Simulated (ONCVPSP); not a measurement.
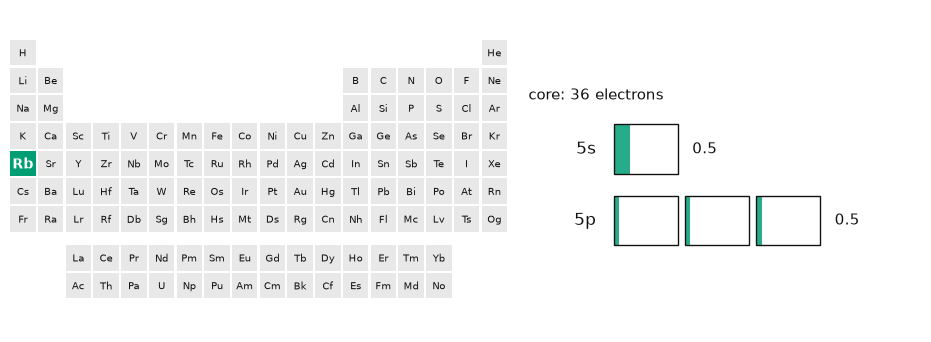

Fig. 1: Left, the place of rubidium in the periodic table; right, the valence shells of the reference configuration: a box for each of the 2l + 1 orbitals, shaded by the share of the shell that is filled, with the electron count at the right.

## Pseudopotential generation, with input and output: Rb

Rubidium (Rb, Z = 37), core [Kr], reference valence 5s0.5 5p0.5, valence charge 1. Level asked for: ONCV potential, PBEsol, scalar-relativistic, made with ONCVPSP 4.0.1.

Input:
```
# ATOM AND REFERENCE CONFIGURATION
# atsym  z   nc   nv     iexc    psfile
  Rb 37.00    8    2  -116133      upf
#
#   n    l    f
    1    0    2.00
    2    0    2.00
    2    1    6.00
    3    0    2.00
    3    1    6.00
    3    2   10.00
    4    0    2.00
    4    1    6.00
    5    0    0.50
    5    1    0.50
#
# PSEUDOPOTENTIAL AND OPTIMIZATION
# lmax
    2
#
#   l,   rc,      ep,       ncon, nbas, qcut
    0    3.35    0.00    4    9    1.70
    1    4.00    0.00    4    8    2.40
    2    4.35    0.18    3    7    2.30
#
# LOCAL POTENTIAL
# lloc, lpopt,  rc(5),   dvloc0
    4    5    2.70    0.00
#
# VANDERBILT-KLEINMAN-BYLANDER PROJECTORs
# l, nproj, debl
    0    2    3.00
    1    3    3.30
    2    3    3.30
#
# MODEL CORE CHARGE
# icmod, fcfact, rcfact
    0    0.00    0.00
#
# LOG DERIVATIVE ANALYSIS
# epsh1, epsh2, depsh
   -2.00    5.00    0.02
#
# OUTPUT GRID
# rlmax, drl
    6.00    0.01
#
# TEST CONFIGURATIONS
# ncnf
    3
# nvcnf
#   n    l    f
    2
    5    0    1.00
    5    1    0.00
#
    2
    5    0    0.50
    5    1    0.00
#
    2
    5    0    0.00
    5    1    1.00
#
```

Hardware: 1 CPU thread, shared host.

Launched with:
```bash
oncvpsp.x < Rb.dat > Rb.out
```

Output (extracts):
```
ONCVPSP  (Optimized Norm-Conservinng Vanderbilt PSeudopotential)
scalar-relativistic version 4.0.1

#   n    l    f        energy (Ha)
    1    0    2.00    -5.5211570E+02
    2    0    2.00    -7.3780291E+01
    2    1    6.00    -6.5424281E+01
    3    0    2.00    -1.0962624E+01
    3    1    6.00    -8.2835505E+00
    3    2   10.00    -3.8492425E+00
    4    0    2.00    -1.2000903E+00
    4    1    6.00    -6.1422353E-01
    5    0    0.50    -9.3968051E-02
    5    1    0.50    -3.9300612E-02

Reference configufation results
  iterations    25
  all-electron total energy (Ha)   -2.97931599D+03

Begin loop to  construct optimized pseudo wave functions
and semi-local pseudopoentials for all angular momenta

   Wellstate for l =  0  n =  8
     eigenvalue =   2.9060
     asymptotic potential =   3.4060
     half-point radius =  5.3113

Calculating optimized projector #   1

 for l=   0

    Fraction of norm inside rc  0.157707
    Optimizing pswf for qcut=   1.71 a_B^-1,  ecut=   1.46 Ha
    Residual kinetic energy error=  2.78D-04 Ha

    Energy error per electron        Cutoff
         Ha          eV             Ha
         0.01000     0.27211        0.34
         0.00100     0.02721        1.16
         0.00010     0.00272        2.16
         0.00001     0.00027        7.84

Calculating optimized projector #   2

 for l=   0

    Fraction of norm inside rc  0.219846
    Optimizing pswf for qcut=   1.71 a_B^-1,  ecut=   1.46 Ha
    Residual kinetic energy error=  6.37D-01 Ha

    Energy error per electron        Cutoff
         Ha          eV             Ha
         0.01000     0.27211       13.41
         0.00100     0.02721       25.87
         0.00010     0.00272       30.44
         0.00001     0.00027       40.63

   Wellstate for l =  1  n =  9
     eigenvalue =   3.2607
     asymptotic potential =   3.7607
     half-point radius =  6.3419

   Wellstate for l =  1  n = 12
     eigenvalue =   6.5607
     asymptotic potential =   7.0607
     half-point radius =  6.6324

Calculating optimized projector #   1

 for l=   1

    Fraction of norm inside rc  0.074218
    Optimizing pswf for qcut=   2.40 a_B^-1,  ecut=   2.87 Ha
    Residual kinetic energy error=  2.23D-05 Ha

    Energy error per electron        Cutoff
         Ha          eV             Ha
         0.01000     0.27211        0.11
         0.00100     0.02721        0.37
         0.00010     0.00272        2.08
         0.00001     0.00027        6.68

Calculating optimized projector #   2

 for l=   1

    Fraction of norm inside rc  0.201434
    Optimizing pswf for qcut=   2.40 a_B^-1,  ecut=   2.87 Ha
    Residual kinetic energy error=  1.68D-01 Ha

    Energy error per electron        Cutoff
         Ha          eV             Ha
         0.01000     0.27211       10.22
         0.00100     0.02721       16.51
         0.00010     0.00272       20.84
         0.00001     0.00027       28.52

Calculating optimized projector #   3

 for l=   1

    Fraction of norm inside rc  0.136782
    Optimizing pswf for qcut=   2.40 a_B^-1,  ecut=   2.87 Ha
    Residual kinetic energy error=  1.37D+00 Ha

    Energy error per electron        Cutoff
         Ha          eV             Ha
         0.01000     0.27211       12.17
         0.00100     0.02721       19.89
         0.00010     0.00272       23.44
         0.00001     0.00027       30.58

   Wellstate for l =  2  n =  5
     eigenvalue =   0.1800
     asymptotic potential =   0.6800
     half-point radius =  9.6075

   Wellstate for l =  2  n = 10
     eigenvalue =   3.4800
     asymptotic potential =   3.9800
     half-point radius =  7.5207

   Wellstate for l =  2  n = 12
     eigenvalue =   6.7800
     asymptotic potential =   7.2800
     half-point radius =  6.7911

Calculating optimized projector #   1

 for l=   2

    Fraction of norm inside rc  0.352033
    Optimizing pswf for qcut=   2.30 a_B^-1,  ecut=   2.64 Ha
    Residual kinetic energy error=  1.95D-03 Ha
 ERROR pspot:  first pseudo wave function has node,          program will stop
 ERROR pspot: try changing psp parameters for this l
```

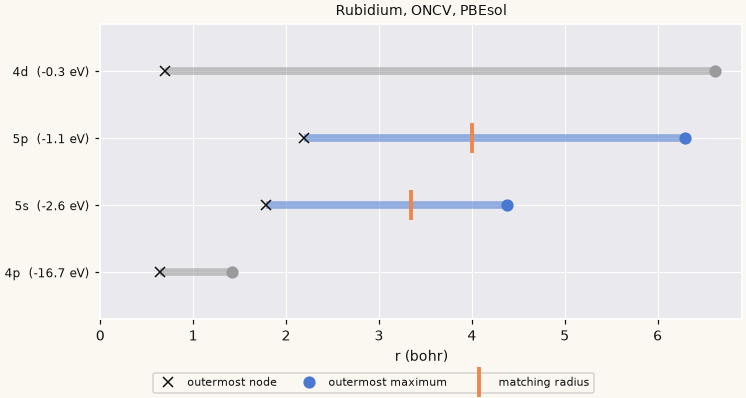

Fig. 2: Outer shells of the all-electron reference atom: each bar runs from the outermost node (or the nucleus) to the outermost maximum of u(r); the tick is the radius chosen for the pseudo-wave. Shells without a tick have no pseudo-wave of their own. Levels, nodes and maxima are from ld1.x, scalar-relativistic.

- Radii against the shells: 5s: 3.35 bohr, between node and maximum; 5p: 4.00 bohr, between node and maximum.

Outcome:

```
 quantity                value
  outcome  ended with an error
wall time                3.3 s
```

Diagnosis:

The generator stopped with the message “ERROR pspot: first pseudo wave function has node, program will stop”. In words: the optimised pseudo-wave of the first projector has a node, so the radial equation cannot be inverted for a potential. It was at work on the d channel when it stopped.
